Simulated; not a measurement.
# C₂H₈AlClO: what the fields show

Input file:

```
crystal:
  periodic: [false, false, false]
  atoms:
    - {symbol: Al, position_ang: [-0.063298, 0.245421, -0.344544]}
    - {symbol: C, position_ang: [0.227748, 1.731962, 0.881003]}
    - {symbol: C, position_ang: [-1.390356, -1.160640, -0.033906]}
    - {symbol: O, position_ang: [1.634919, -0.839026, -0.263093]}
    - {symbol: H, position_ang: [2.025054, -0.713552, -1.141623]}
    - {symbol: Cl, position_ang: [0.295188, 0.716481, -2.434603]}
    - {symbol: H, position_ang: [0.284632, 1.398527, 1.922171]}
    - {symbol: H, position_ang: [1.150129, 2.274268, 0.653881]}
    - {symbol: H, position_ang: [-0.591108, 2.456079, 0.820643]}
    - {symbol: H, position_ang: [-1.335729, -1.969873, -0.769419]}
    - {symbol: H, position_ang: [-1.301914, -1.604725, 0.964168]}
    - {symbol: H, position_ang: [-2.404100, -0.752198, -0.099244]}
    - {symbol: H, position_ang: [1.468736, -1.782623, -0.155533]}
basis:
  gaussian: {orbitals: def2-TZVPP}
hamiltonian: {xc: pbe0, dispersion: d4}
output: {orbitals: {seedname: orbitals}}
```

Run with:

```sh
dft run in.yaml --threads 8 --pin off --events-out ev --progress --plain --max-ram 19148MiB
```

The reactant side of a reaction path; geometry: PBE0-D4/def2-TZVP.

These are results of an electronic-structure code, RKS PBE0-D4/def2-TZVPP, not measurements.

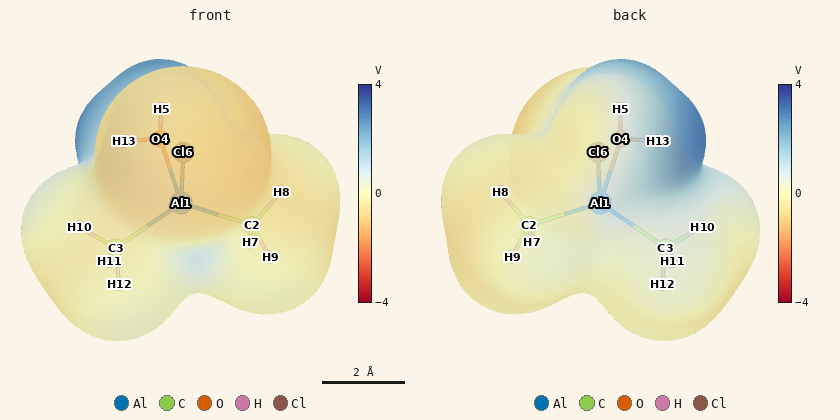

Figure 1. The electrostatic potential painted on the density surface at 0.001 e/bohr³, seen from the front and from behind; red is negative and blue positive.

**Which sites attract a positive test charge, and which a negative one?**

A positive charge is drawn to the negative regions and a negative charge to the positive ones. The most negative region (about −1.0 V, or −23 kcal/mol for a unit charge) lies over Cl6, the most positive (about +3.1 V, or +71 kcal/mol for a unit charge) over H13.

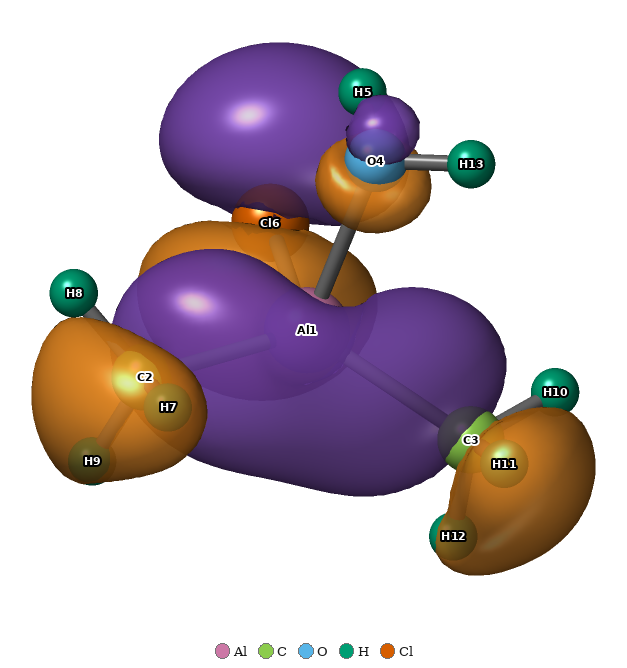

Figure 2. The HOMO−1 at ±0.08 Å⁻³ᐟ² (orange and purple are the two phases), seen at an oblique angle.

**Where does this orbital lie, and at what energy?**

By Hirshfeld shares it lies mainly on Cl6 (about 50 %), Al1 (about 15 %), C3 (about 15 %) and C2 (about 10 %). Its energy is −8.44 eV.

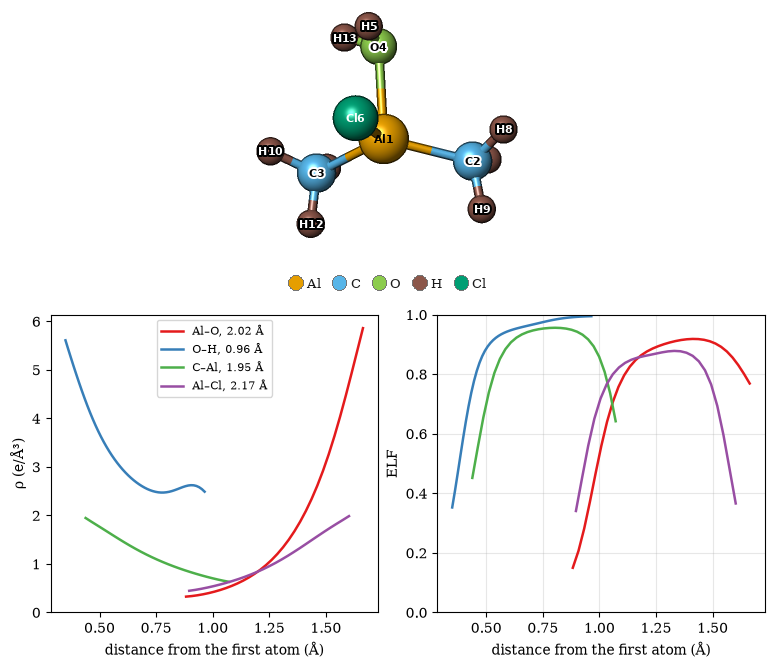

Figure 3. Total electron density and ELF along straight lines between neighbouring atoms. The curves leave out the atomic cores. The structure is drawn too.

**Compare the contacts.**

Al–O (2.02 Å): the density is about 0.43 e/Å³ at the midpoint; the ELF peaks at about 0.90 in the valence shell of O, 0.6 Å from its nucleus, and is about 0.55 at the midpoint.
O–H (0.96 Å): ρ at the midpoint is about 3.9 e/Å³; the ELF climbs to about 1 towards the hydrogen, as it does in any bond to H (an ordinary covalent bond to hydrogen).
C–Al (1.95 Å): the density is about 0.74 e/Å³ at the midpoint; the ELF peaks at about 0.95 between the atoms, as expected for a shared but strongly polarised pair.
Al–Cl (2.17 Å): ρ at the midpoint is about 0.65 e/Å³; the ELF peaks at about 0.90 in the valence shell of Cl, 0.8 Å from its nucleus, and is about 0.80 at the midpoint.

Timing: the PBE0-D4/def2-TZVPP run behind this (13 atoms in its input) took 1.9 s of wall time on 8 threads of Arm Neoverse V2. The host was shared, and the program was a development build.
